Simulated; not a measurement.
# Bands of MoSi₂N₄ bilayer along high-symmetry lines in an electric field

MoSi₂N₄ bilayer, with a = 2.866 Å in the plane. Computed with LDA (a plane-wave cutoff of 420 eV and 18 × 18 × 1 k-points). The field stands at right angles to the layer. Each panel has its zero at its own valence-band top.

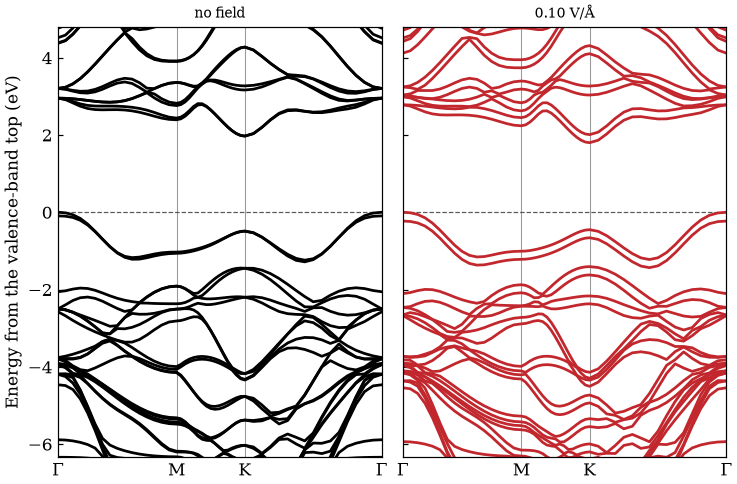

| field | gap on the path (eV) | smallest vertical gap (eV) | valence top | conduction bottom |
| --- | --- | --- | --- | --- |
| no field | 1.97 | 2.46 | Γ | K |
| 0.10 V/Å | 1.80 | 2.25 | Γ | K |

The gap on this path is largest with no field, 1.97 eV, and smallest with 0.10 V/Å, 1.80 eV. LDA as a rule gives too small a gap, so the measured one is probably larger. Spin–orbit coupling isn't included.

What the underlying runs cost (LDA, Si2MoN4, 14 atoms, k-mesh 18×18×1, cutoff 420 eV), all on 4 threads of Arm Neoverse V2, shared host:

| run | wall time |
| --- | --- |
| SCF, bands and DOS | 57 s |
| SCF and bands | 35 s |
